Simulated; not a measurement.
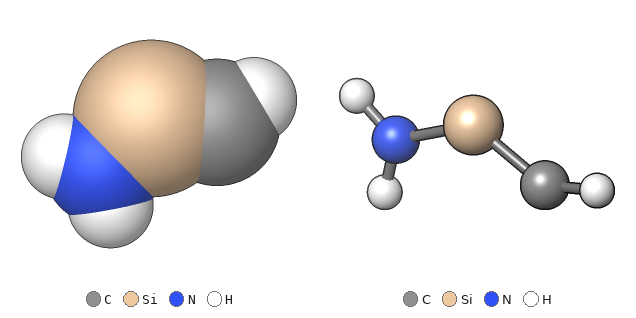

The same structure drawn twice, from different directions.

The computed structure is the end point of a PBE0-D4/def2-TZVP optimisation. No frequency run is at hand to confirm it as a minimum.

Describe the molecule.

Formula CH3NSi. This geometry has Cs symmetry. All atoms lie on one plane. Coordination: 1 C bent; 1 Si bent; 1 N trigonal planar.

More results for the same structure follow; atom numbers are the same in all pictures, views and colours differ.

**Shape**

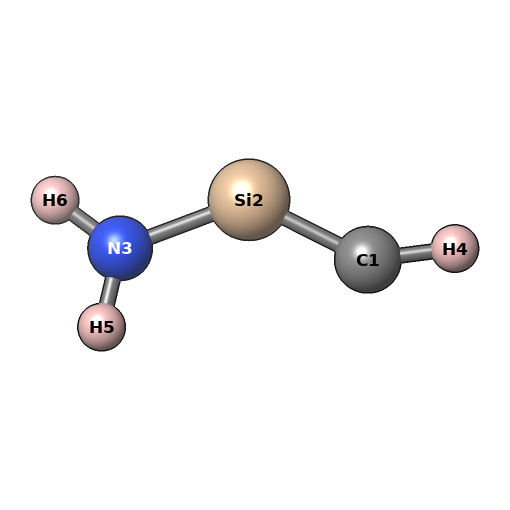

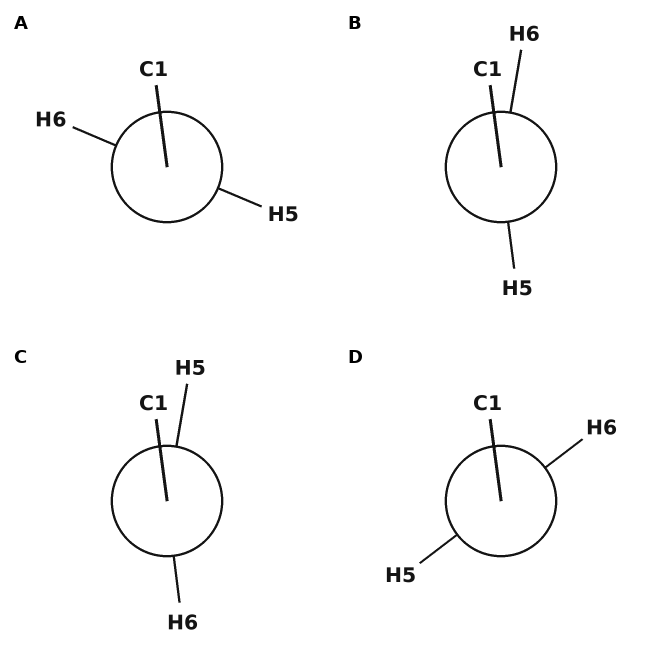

Depth is shown by fading: the farther an atom, the more it takes the colour of the background. Bonds that would overlap in a projection are set slightly apart. No frequency run is at hand to confirm it as a minimum.

Question: Which Newman projection shows the view along Si2–N3, with Si2 in front?

Answer: C. The torsion angle C1–Si2–N3–H5 is 0°, synperiplanar (eclipsed).

**Dipole moment**

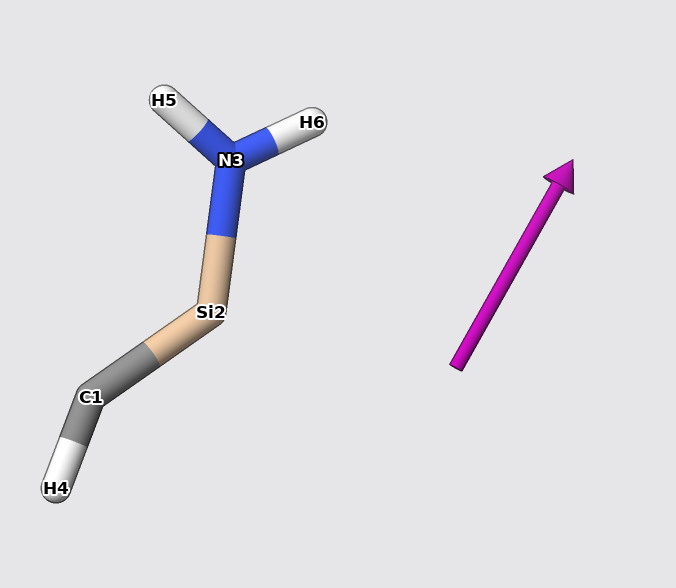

The arrow beside the molecule shows the direction of the dipole moment, from the negative to the positive end (its length means nothing). No frequency run is at hand to confirm it as a minimum. Method: RKS PBE0-D4/def2-TZVP.

Question: Estimate the dipole moment.

Answer: 3.00 D; it points from the side of H4 to the side of H6 (the outermost atoms at the two ends).

**Electronic properties**

No frequency run is at hand to confirm it as a minimum. Level of theory: RKS PBE0-D4/def2-TZVPP.

Predict the main results.

- HOMO energy (Kohn–Sham orbital): −6.00 eV
- LUMO energy (Kohn–Sham orbital): −2.80 eV
- HOMO–LUMO gap: 3.20 eV

**Charges**

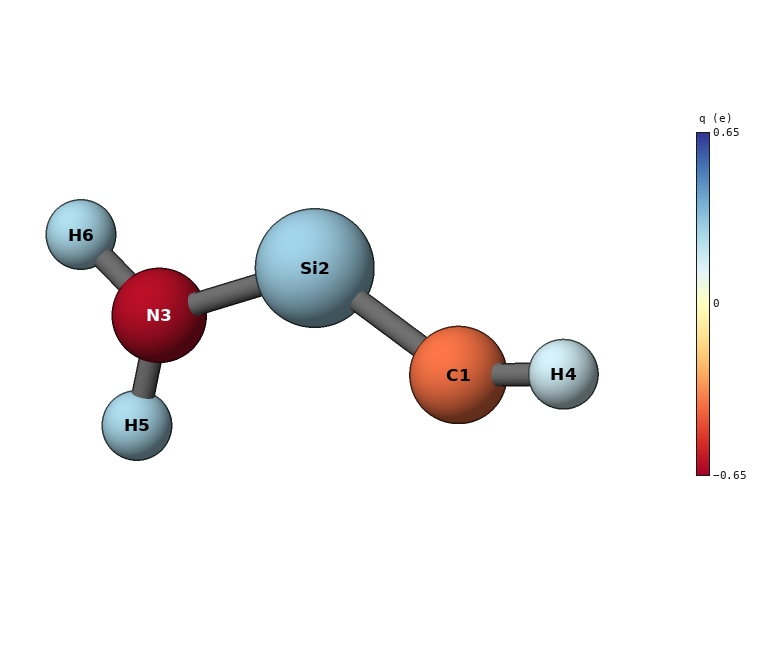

Atoms are coloured by their Mulliken charges. No frequency run is at hand to confirm it as a minimum. Properties computed with RKS PBE0-D4/def2-TZVP.

Give the Mulliken charges atom by atom.

```tsv
atom	value (e)
C1	−0.38
Si2	0.29
N3	−0.61
H4	0.17
H5	0.27
H6	0.26
```

Mulliken values depend strongly on the basis set and can even reverse the polarity of a bond.

Wall-clock times with 6 atoms in the input: PBE0-D4/def2-TZVPP, 1.4 s; PBE0-D4/def2-TZVP, 20 s. They ran on 2 threads of Arm Neoverse V1. Launch command: `dft run in.yaml --threads 2 --pin off --events-out ev --progress --plain --max-ram 4352MiB`. The times give a sense of scale, and aren't a controlled comparison. The hosts were shared with other jobs. The program was a development build.
